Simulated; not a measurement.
# AlZn in the L10 ordering: electron–phonon coupling and resistivity, part 2 of 4

Aim: how strongly do electrons couple to phonons in AlZn in the L10 ordering, and what resistivity does that give?

DFT PBEsol, scalar-relativistic, plane waves, PAW.

So far. Step 2 (Relaxation): The largest force is now zero by symmetry and the largest stress component 0.043 GPa. Step 3 (Relaxing tightly for phonons): The largest force is now zero by symmetry and the largest stress component 0.0061 GPa, small enough for phonons. The relaxed cell has a = 2.812, c = 3.867 Å (conventional setting).

The structure was built from a prototype and need not be the compound's stable phase.

### Step 4. Lattice stability: q 2×2×1, k 6×6×4

Couplings are defined for a stable lattice alone, so phonons come first.

input.yaml reads:

```yaml
crystal:
  lattice:
    - [2.8115060781, 0.0, 0.0]
    - [0.0, 2.8115060781, 0.0]
    - [0.0, 0.0, 3.8669850604]
  atoms:
    - { symbol: Al, position: [0.0, 0.0, 0.0] }
    - { symbol: Zn, position: [0.5, 0.5, 0.5] }
kpoints:
  mp_grid: { grid: [6, 6, 4] }
hamiltonian:
  xc: pbesol
scf:
  occupations: { method: methfessel_paxton, width: 0.2 }
output:
  eigenvalues: true
phonons:
  method: dfpt
  qmesh: [2, 2, 1]
  temperatures: { t_max: 1000, t_step: 50 }
  qpath:
    path:
      - [[0.0, 0.0, 0.0], [0.0, 0.5, 0.0], [0.5, 0.5, 0.0], [0.0, 0.0, 0.0], [0.0, 0.0, 0.5], [0.0, 0.5, 0.5], [0.5, 0.5, 0.5], [0.0, 0.0, 0.5]]
      - [[0.0, 0.5, 0.0], [0.0, 0.5, 0.5]]
      - [[0.5, 0.5, 0.0], [0.5, 0.5, 0.5]]
    npoints: 10
```

On the command line:

```sh
$ dft run input.yaml --threads 4 --pin off --max-ram 8192MiB --backend cpu --events-out ev --progress --plain --runs-dir out
```

Numbers of over 12 decimals in the logs are rounded to 6 here.

The program printed:

```text
[...]
Crystal: 2 atoms, lattice volume = 30.567 Å³
Basis set: ecut = 420 eV, 601 PW (Γ), exchange–correlation on 40×40×54 points (8 copies of the dense FFT grid, shifted against one another)
Bands: 12, of which v1, the nominal top of the filled ones, is band 8 counted from 1 (7 counted from 0)
Symmetry: 16 space group operations
k-points: 30 of 144
[...]
SCF iter   1: F=—  HF=-3805.386717 eV  |F-HF|=—  |Δ(HF+E_count)|=         —  Δρ=3.45e-3  dr2=3.40e-3  ethr=1.77e-3  ⟨swp⟩=5.0  Hψ=1930  notcnv=0
[...]
SCF iter   9: F=-3805.385254 eV  HF=-3805.385254 eV  |F-HF|=1.82e-12  |Δ(HF+E_count)|=  3.64e-12  S|Δr|=    0.00e0  Δρ=1.05e-8  dr2=2.25e-14  ethr=1.00e-12  ⟨swp⟩=6.1  Hψ=1469  notcnv=0
SCF 1 converged in 9 iterations: F = -3805.385254 eV  dr2 = 2.25e-14
[...]
phonons: the bands overlap, so this run is a metal and interpolates without the dipole-dipole term. If the crystal is really an insulator or semiconductor, its LO-TO splitting is missing
NSCF: frozen V_eff on 30 k-points
[...]
DFPT response loops at q = (0, 0, 0) (fractional): preconditioner auto → Kerker (q_TF=auto, 2.423 Å⁻¹) (partly filled bands, converged f_vac=0.000); β = 1.00, the filter's whole step (`scf.mixing.beta` (0.50) is not read by the response loops under this deck's `scf.mixing.preconditioner`; to damp them name `kerker` or `kerker_dos`, under which they read `scf.mixing.beta`, and type it under 1.00, their step now; both keys bind the ground state too); Broyden in place of MSR1
[...]
SCF converged after 9 iterations
Stability not checked: this state was not tested for a lower state beside it, because cold or Methfessel-Paxton smearing, or corrected tetrahedra, fill the levels in a way that the test cannot read (fill_not_monotonic; see scf.lower_state_search)
Free energy (F): -3805.385254 eV
[...]
Internal energy: -3805.388944 eV  (E = F + TS)
E sigma→0 (E₀):  -3805.386177 eV
Entropy (-TS):   0.003689 eV (1.845 meV/atom)
Fermi energy:    9.871532 eV
[...]
--- Band table (eV; the first three rows and the last of 30) ---
  k-point 0: bands = [... 4 lower, 2.4449, 2.6028, 7.9408, 10.2622, 16.3896, 16.3896, 17.0806, 20.4912]
  k-point 1: bands = [... 4 lower, 2.4297, 2.6037, 4.6705, 14.6283, 17.0438, 17.0438, 17.2842, 20.9044]
  k-point 2: bands = [... 4 lower, 2.4147, 2.5383, 2.6045, 17.5353, 18.8208, 18.8208, 19.0760, 19.0760]
  k-point 29: bands = [... 4 lower, 2.8368, 10.2836, 10.2836, 10.3016, 10.3016, 10.6500, 11.4650, 12.3068]
--- Phonons (Γ-DFPT): 4 representative perturbations + reference (Σ response iterations 14) ---
  ASR residual: 2.708e-5 → 0.000e0 eV/Å²; symmetrization residual: 1.375e-6 eV/Å²
  ASR residual per site (eV/Å²): 2.71e-5 5.34e-6
  Γ frequencies (cm⁻¹): 0.00 0.00 0.00 146.47 146.47 244.29
--- Phonons (arbitrary-q DFPT): 3 irreducible q on the 2×2×1 mesh ---
  q = [0.0000, 0.0000, 0.0000] (star 1, of the zone-centre solve; hermiticity 6.56e-7, symmetrization 4.88e-13): -0.00 0.00 0.00 146.47 146.47 244.29
  q = [0.0000, -0.5000, 0.0000] (star 2, 6 solved perturbations on 48 of 144 k-point pairs; hermiticity 4.74e-9, symmetrization 2.36e-9): 99.71 131.15 136.26 143.17 211.92 311.33
  q = [-0.5000, -0.5000, 0.0000] (star 1, 4 solved perturbations in 156 linear systems a pass and spin channel, the states on 48 of 144 k-point pairs; hermiticity 2.16e-7, symmetrization 1.17e-12): 113.50 115.85 115.85 198.03 317.78 317.78
  sum rule: each row above includes the acoustic sum rule's correction from the zone centre's row sums; it moved no ω² by more than (0.52 cm⁻¹)²
  mesh force constants: q→R imaginary residual 7.71e-42; ASR residual 2.708e-5 → 0.000e0 eV/Å²; symmetrization residual 2.665e-15 eV/Å²
  interpolated dispersion: 93 rows × 6 modes
  density of states and harmonic sums: on the 22×22×16 q-mesh, interpolated from the force constants of a 2×2×1 supercell (no non-analytic term)
  largest difference from the sums on the solved wave vectors: F 1.30e-1 eV, S 1.95e-4 and C_V 6.46e-5 eV/K
  zero-point energy: 0.062794 eV/cell   skipped modes (ω ≤ 0): 3   left out of the sums: 6.46e-5 of the cell's modes: C_V's classical limit lies that fraction below 3 k_B per atom; for a crystal, a wire or a layer, F and S can be off by more, and a phonons.interpolated_qmesh denser along its periods is the remedy for the sampling
```

Run time: 4.6 s. Hardware: 4 threads of Intel Xeon Platinum 8488C (Sapphire Rapids), shared host; peak memory 0.47 GiB; 16 s of CPU time.

The column dr2 measures how far the density is from self-consistency, as an energy; F and HF (Harris–Foulkes) agree once it is small.

Numbers from this step:

```yaml
zero_point_energy: 0.06279 eV/cell
share_of_imaginary_modes_in_the_plain_interpolation_between_solved_wavevectors: 0
highest_frequency_solved_or_plainly_interpolated: 317.8 cm⁻¹
debye_temperature_second_moment: 339 K
```

Solved on the 2×2×1 mesh alone; all other wavevectors are interpolated, and an axis with one point has no dispersion of its own. The phonon branches at the labelled points (cm⁻¹):

```
    point  branch 1  branch 2  branch 3  branch 4  branch 5  branch 6
        Γ         0         0         0       146       146       244
        X       100       131       136       143       212       311
        M       114       116       116       198       318       318
        Γ         0         0         0       146       146       244
        Z        79        79       123       123       132       206
        R       100       131       136       143       212       311
        A       114       144       144       198       306       306
        Z        79        79       123       123       132       206
jump to X       100       131       136       143       212       311
        R       100       131       136       143       212       311
jump to M       114       116       116       198       318       318
        A       114       144       144       198       306       306
```

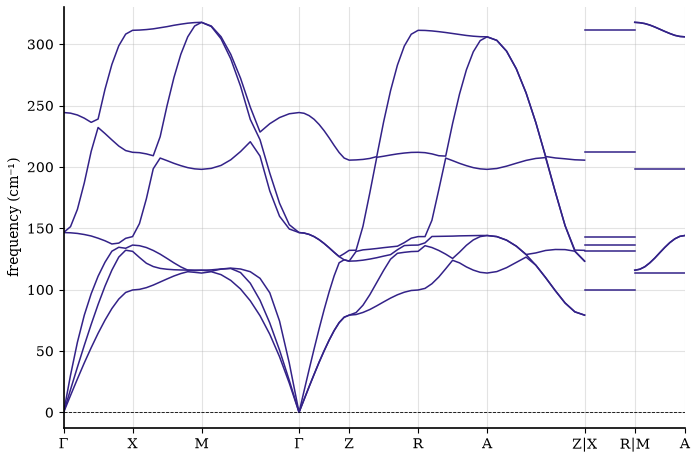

Phonon branches along the path.

Lowest modes at the softest wavevector of the mesh. The modes at q = (0.000, 0.500, 0.000) (shares of kinetic energy by element, %):

```
mode  frequency (cm⁻¹)  Al %  Zn %
   1              99.7     0   100
   2             131.2   100     0
   3             136.3     0   100
   4             143.2     0   100
   5             211.9   100     0
   6             311.3   100     0
```

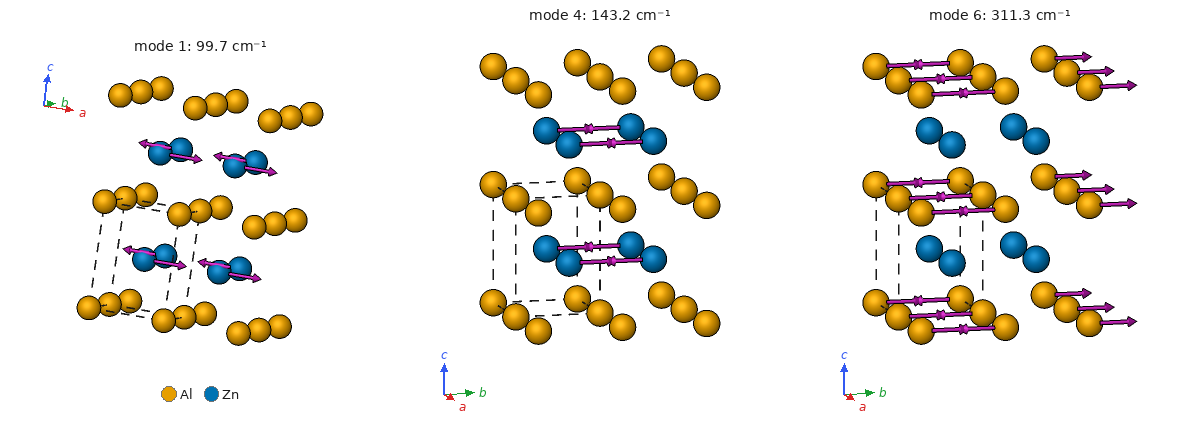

Displacement patterns of modes 1, 4 and 6 at q = (0.000, 0.500, 0.000); arrows are exaggerated. 2×2×2 cells are drawn. Some periodic images of atoms are drawn too.

Among the solved wavevectors the lowest mode, translations apart, is 99.7 cm⁻¹, so these are real on this k mesh.

### Step 5. Electron–phonon run: q 2×2×1, k 6×6×4, scattering 8×8×8

The cheapest meshes give a first estimate and the cost of a run.

Edit input.yaml of step 4 so:

```diff
@@ -26 +26,5 @@
     npoints: 10
+  electrical_resistivity:
+    mesh: [8, 8, 8]
+    temperatures: [20.0, 50.0, 77.0, 100.0, 150.0, 200.0, 300.0, 400.0, 600.0, 800.0]
+  electron_occupations: "off"
```

The program printed:

```text
[...]
Crystal: 2 atoms, lattice volume = 30.567 Å³
Basis set: ecut = 420 eV, 601 PW (Γ), exchange–correlation on 40×40×54 points (8 copies of the dense FFT grid, shifted against one another)
Bands: 12, of which v1, the nominal top of the filled ones, is band 8 counted from 1 (7 counted from 0)
Symmetry: 16 space group operations
k-points: 30 of 144
[...]
SCF iter   1: F=—  HF=-3805.386717 eV  |F-HF|=—  |Δ(HF+E_count)|=         —  Δρ=3.45e-3  dr2=3.40e-3  ethr=1.77e-3  ⟨swp⟩=5.0  Hψ=1930  notcnv=0
[...]
SCF iter   9: F=-3805.385254 eV  HF=-3805.385254 eV  |F-HF|=1.82e-12  |Δ(HF+E_count)|=  3.64e-12  S|Δr|=    0.00e0  Δρ=1.05e-8  dr2=2.25e-14  ethr=1.00e-12  ⟨swp⟩=6.1  Hψ=1469  notcnv=0
SCF 1 converged in 9 iterations: F = -3805.385254 eV  dr2 = 2.25e-14
[...]
SCF iter   1: F=—  HF=-3805.386717 eV  |F-HF|=—  |Δ(HF+E_count)|=         —  Δρ=3.45e-3  dr2=3.40e-3  ethr=1.77e-3  ⟨swp⟩=5.0  Hψ=1930  notcnv=0
[...]
SCF iter   9: F=-3805.385254 eV  HF=-3805.385254 eV  |F-HF|=9.09e-13  |Δ(HF+E_count)|=  4.09e-12  S|Δr|=    0.00e0  Δρ=1.01e-8  dr2=1.92e-14  ethr=1.00e-12  ⟨swp⟩=2.8  Hψ=785  notcnv=0
SCF 2 converged in 9 iterations: F = -3805.385254 eV  dr2 = 1.92e-14
[...]
SCF converged after 9 iterations
[...]
Free energy (F): -3805.385254 eV
[...]
Internal energy: -3805.388944 eV  (E = F + TS)
E sigma→0 (E₀):  -3805.386177 eV
Entropy (-TS):   0.003689 eV (1.845 meV/atom)
Fermi energy:    9.871532 eV
[...]
--- Band table (eV; the first three rows and the last of 30) ---
  k-point 0: bands = [... 4 lower, 2.4449, 2.6028, 7.9408, 10.2622, 16.3896, 16.3896, 17.0806, 20.4912]
  k-point 1: bands = [... 4 lower, 2.4297, 2.6037, 4.6705, 14.6283, 17.0438, 17.0438, 17.2842, 20.9044]
  k-point 2: bands = [... 4 lower, 2.4147, 2.5383, 2.6045, 17.5353, 18.8208, 18.8208, 19.0760, 19.0760]
  k-point 29: bands = [... 4 lower, 2.8368, 10.2836, 10.2836, 10.3016, 10.3016, 10.6500, 11.4650, 12.3068]
[...]
ASR residual: 2.658e-5 → 0.000e0 eV/Å²; symmetrization residual: 1.950e-7 eV/Å²
  ASR residual per site (eV/Å²): 2.66e-5 4.04e-6
  Γ frequencies (cm⁻¹): 0.00 0.00 0.00 146.47 146.47 244.29
--- Phonons (arbitrary-q DFPT): 3 irreducible q on the 2×2×1 mesh ---
[...]
interpolated dispersion: 93 rows × 6 modes
[...]
--- Electrical resistivity: potentials and phonons of a 2×2×1 supercell ---
  scattering by harmonic phonons alone, with no dipole-dipole term; scattering by other electrons, impurities, surfaces and spin disorder is left out, and so is spin–orbit coupling
  the resistivity is that of a variational response, whose dependence on the energy is improved iteratively
  at the Fermi level of each mesh (of a tensor a third of its trace):
           mesh   spin    states/(eV spin)  plasma energy (eV)         λ      λ_tr    ħω_log (meV)
          8×8×8                     0.3366             11.2965    0.4494    0.3864          19.244
          4×4×4                     0.4154             10.3826    0.5223    0.4961          19.881
  resistivity on the deck's mesh, µΩ·cm:
     T (K)       trace/3  mesh converged            xx            yy            zz    lowest order   relaxation time
     20.00     3.2156e-3              no     3.1761e-3     3.1761e-3     3.2947e-3       6.4866e-3         3.9224e-3
     50.00     1.4321e-1              no     1.4354e-1     1.4354e-1     1.4255e-1       1.7984e-1         1.5231e-1
     77.00     4.3434e-1              no     4.3636e-1     4.3636e-1     4.3030e-1       4.8402e-1         4.6755e-1
    100.00     7.3632e-1              no     7.4140e-1     7.4141e-1     7.2614e-1       7.8696e-1         8.0572e-1
    150.00      1.4345e0              no      1.4527e0      1.4527e0      1.3980e0        1.4769e0          1.6051e0
    200.00      2.1241e0              no      2.1591e0      2.1591e0      2.0540e0        2.1601e0          2.3990e0
    300.00      3.4532e0              no      3.5226e0      3.5226e0      3.3145e0        3.4912e0          3.9245e0
    400.00      4.7504e0              no      4.8544e0      4.8544e0      4.5423e0        4.8011e0          5.4077e0
    600.00      7.3228e0              no      7.5023e0      7.5023e0      6.9637e0        7.4117e0          8.3411e0
    800.00      9.8976e0              no      1.0163e1      1.0163e1      9.3667e0        1.0038e1          1.1270e1
  mean free path at 20 K (of a tensor a third of its trace): 24899 nm by what each carries, 18782 by the Fermi surface alone
[...]
Hall coefficient in a weak field at 50 K (a third of the trace): -4.100e-11 m³/C (as a tensor it moves by 18.2 % between the two finest meshes); by each state's relaxation time: -3.460e-11 m³/C; by a constant relaxation time: -2.867e-11 m³/C
[...]
the resistivity times a path that all electrons share, by the Fermi surface of the deck's mesh alone (a third of the trace): 6.033e-16 Ω·m²
  not converged in the mesh (λ; λ_tr; the resistivity at 20 K by 23.27 %; the resistivity at 50 K by 33.64 %; the resistivity at 77 K by 41.30 %; the resistivity at 100 K by 45.45 %; the resistivity at 150 K by 50.77 %; the resistivity at 200 K by 53.39 %; the resistivity at 300 K by 56.53 %; the resistivity at 400 K by 59.52 %; the resistivity at 600 K by 64.46 %; the resistivity at 800 K by 67.41 %): between neighb [...]
  vibrations of 4 cells: unjudged by the run; compare a larger repeat
  the changes of the potential over all sites missed a rigid shift's by 0.00 % (the site terms' by 0.04 %)
  between the force constants' wavevectors the phonons are obtained by Fourier interpolation alone: phonons.electron_occupations is off
```

The job ended after 20 s (4 threads; peak memory 0.64 GiB; 71 s of CPU time).

Numbers from this step:

```yaml
resistivity_at_300_k: 3.453 μΩ cm, mean of the axes
coupling_constant_lambda: 0.4494
density_of_states_at_the_fermi_level: 0.3366 states/eV a spin and cell
log_mean_phonon_energy_omega_log: 19.24 meV
transport_coupling_constant_lambda_tr: 0.3867, 0.3867, 0.3857 (xx, yy, zz)
drude_plasma_energy: 11.18, 11.18, 11.52 eV (xx, yy, zz)
resistivity_times_mean_free_path: 6.237, 6.237, 5.624 × 10⁻¹⁶ Ω m² (xx, yy, zz)
second_moment_phonon_energy_omega: 23.09 meV, from the broadened α²F curve
coupling_lambda_by_branch: 0.067, 0.0697, 0.0824, 0.064, 0.0752, 0.0911 (branches by rank of frequency)
```

Some points of the scattering mesh along the symmetry lines, up to three branches each (those of largest λ), at most 39 rows; the frequencies are those of the scattering step, which can differ from the solved and plainly interpolated ones; single rows converge slowly. Mode couplings:

```
   q1     q2     q3  branch  ħω (meV)     λ_q  half width (meV)
    0    0.5      0       4     17.75   0.117             0.039
    0    0.5      0       5     26.27  0.0732            0.0534
    0    0.5      0       6      38.6    0.12             0.189
  0.5    0.5      0       2     14.36  0.0469            0.0102
  0.5    0.5      0       5      39.4  0.0822             0.135
  0.5    0.5      0       6      39.4  0.0822             0.135
    0      0  0.125       1      3.21   0.129            0.0014
    0      0  0.125       2      3.21   0.129            0.0014
    0      0  0.125       3      5.36   0.357            0.0108
    0  0.125    0.5       1     10.23   0.108            0.0119
    0  0.125    0.5       5     20.43    0.11            0.0486
    0  0.125    0.5       6      25.6   0.121             0.084
0.125    0.5    0.5       1     13.31  0.0629            0.0118
0.125    0.5    0.5       3     17.77  0.0667            0.0223
0.125    0.5    0.5       6      38.5    0.07              0.11
0.375  0.375    0.5       2     17.12  0.0911            0.0283
0.375  0.375    0.5       3     17.12  0.0911            0.0283
0.375  0.375    0.5       5     35.68  0.0887             0.119
    0    0.5  0.125       4     17.75   0.114            0.0381
    0    0.5  0.125       5     26.27  0.0601            0.0439
    0    0.5  0.125       6      38.6   0.119             0.187
  0.5    0.5      0       2     14.36  0.0469            0.0102
  0.5    0.5      0       5      39.4  0.0822             0.135
  0.5    0.5      0       6      39.4  0.0822             0.135
  0.5    0.5    0.5       2     17.87   0.077             0.026
  0.5    0.5    0.5       5     37.94  0.0832             0.127
  0.5    0.5    0.5       6     37.94  0.0832             0.127
```

By its own test the run is not converged in the mesh. λ = 0.449 and 3.45 μΩ cm at 300 K. The run's own test puts 57 % between its two finest meshes on the component of the resistivity at 300 K that moves most, so it is not converged. By the run's own test λ moves by 16 % between its two finest scattering meshes.

### Step 6. Electron–phonon run: q 2×2×2, k 8×8×6, scattering 12×12×8

The next rung changes the q mesh, which sets the reach of the force constants and couplings; the k mesh of the density and its response; the scattering mesh, which samples the Fermi surface.

Edit input.yaml of step 5 so:

```diff
@@ -9,3 +9,3 @@
 kpoints:
-  mp_grid: { grid: [6, 6, 4] }
+  mp_grid: { grid: [8, 8, 6] }
 hamiltonian:
@@ -18,3 +18,3 @@
   method: dfpt
-  qmesh: [2, 2, 1]
+  qmesh: [2, 2, 2]
   temperatures: { t_max: 1000, t_step: 50 }
@@ -27,4 +27,3 @@
   electrical_resistivity:
-    mesh: [8, 8, 8]
+    mesh: [12, 12, 8]
     temperatures: [20.0, 50.0, 77.0, 100.0, 150.0, 200.0, 300.0, 400.0, 600.0, 800.0]
-  electron_occupations: "off"
```

The program printed:

```text
[...]
Crystal: 2 atoms, lattice volume = 30.567 Å³
Basis set: ecut = 420 eV, 601 PW (Γ), exchange–correlation on 40×40×54 points (8 copies of the dense FFT grid, shifted against one another)
Bands: 12, of which v1, the nominal top of the filled ones, is band 8 counted from 1 (7 counted from 0)
Symmetry: 16 space group operations
k-points: 60 of 384
[...]
400.00      5.6836e0              no      5.7479e0      5.7479e0      5.5549e0        5.7394e0          5.9057e0
    600.00      8.6410e0              no      8.7410e0      8.7410e0      8.4408e0        8.7269e0          9.0072e0
    800.00      1.1576e1              no      1.1713e1      1.1713e1      1.1300e1        1.1697e1          1.2079e1
[...]
vibrations of 8 cells: unjudged by the run; compare a larger repeat
[...]
[key lines of the parts left out:]
SCF converged after 9 iterations
Free energy (F): -3805.380329 eV
Fermi energy:    9.877143 eV
```

The job ended after 44 s (4 threads; peak memory 0.69 GiB).

This step gave:

```yaml
zero_point_energy: 0.05762 eV/cell
highest_frequency_solved_or_plainly_interpolated: 318.4 cm⁻¹
debye_temperature_second_moment: 317 K
resistivity_at_300_k: 4.18 μΩ cm, mean of the axes
coupling_constant_lambda: 0.5101
density_of_states_at_the_fermi_level: 0.3378 states/eV a spin and cell
log_mean_phonon_energy_omega_log: 15.92 meV
transport_coupling_constant_lambda_tr: 0.4946, 0.4946, 0.4595 (xx, yy, zz)
drude_plasma_energy: 11.58, 11.58, 11.36 eV (xx, yy, zz)
resistivity_times_mean_free_path: 5.81, 5.81, 6.088 × 10⁻¹⁶ Ω m² (xx, yy, zz)
second_moment_phonon_energy_omega: 20.98 meV, from the broadened α²F curve
coupling_lambda_by_branch: 0.0965, 0.0906, 0.0793, 0.0645, 0.0849, 0.0944 (branches by rank of frequency)
```

By its own test the run is not converged in the mesh. λ = 0.510 and 4.18 μΩ cm at 300 K, against 0.449 and 3.45 in the run with q 2×2×1, k 6×6×4, scattering 8×8×8 (+13.5 % and +21.1 %). The run's own test puts 46 % between its two finest meshes on the component of the resistivity at 300 K that moves most, more than that change.

### Step 7. Coupling and resistivity, another input

A variant of the input.

input.yaml, the sections that differ from step 6:

```yaml
kpoints:
  mp_grid: { grid: [6, 6, 4] }
scf:
  occupations: { method: methfessel_paxton, width: 0.2 }
  max_iter: 80
  n_extra_bands: 0
phonons:
  method: dfpt
  qmesh: [2, 2, 1]
  temperatures: { t_max: 1000, t_step: 50 }
  qpath:
    path:
      - [[0.0, 0.0, 0.0], [0.0, 0.5, 0.0], [0.5, 0.5, 0.0], [0.0, 0.0, 0.0], [0.0, 0.0, 0.5], [0.0, 0.5, 0.5], [0.5, 0.5, 0.5], [0.0, 0.0, 0.5]]
      - [[0.0, 0.5, 0.0], [0.0, 0.5, 0.5]]
      - [[0.5, 0.5, 0.0], [0.5, 0.5, 0.5]]
    npoints: 10
  electrical_resistivity:
    mesh: [8, 8, 8]
    temperatures: [20.0, 50.0, 77.0, 100.0, 150.0, 200.0, 300.0, 400.0, 600.0, 800.0]
  electron_occupations: "off"
# crystal, hamiltonian, output: as in step 6
```

The program printed:

```text
Error: inconsistent input (scf.n_extra_bands, scf.occupations.method): n_bands = 8 leaves no empty band above the 8 bands per channel that the deck's 15 electrons occupy, and the occupations search for the Fermi level (a smearing at a finite width, or tetrahedra): a level found among occupied bands alone can fill a metal as an insulator; raise scf.n_extra_bands until at least 9 bands are solved (omitted, it auto-derives to 12) (see scf.n_extra_bands in the input reference)
```

Elapsed: 0.09 s, on 4 threads; peak memory 0.1 GiB.

The input was rejected at the start.

The program's message: “Error: inconsistent input (scf.n_extra_bands, scf.occupations.method): n_bands = 8 leaves no empty band above the 8 bands per channel that the deck's 15 electrons occupy, and the occupations search fo …”

The fault put into the input: no empty bands.

[end of part 2 of 4]

[Logs are printed without paths, hosts, clocks, repeated set-up lines and the standing remarks that a program may print on its own settings, such as how far it seeks lower states.]

[Hosts, paths, dates, database ids (printed as entryN), source tags and the programs' standing remarks are cut or masked in the printed files.]
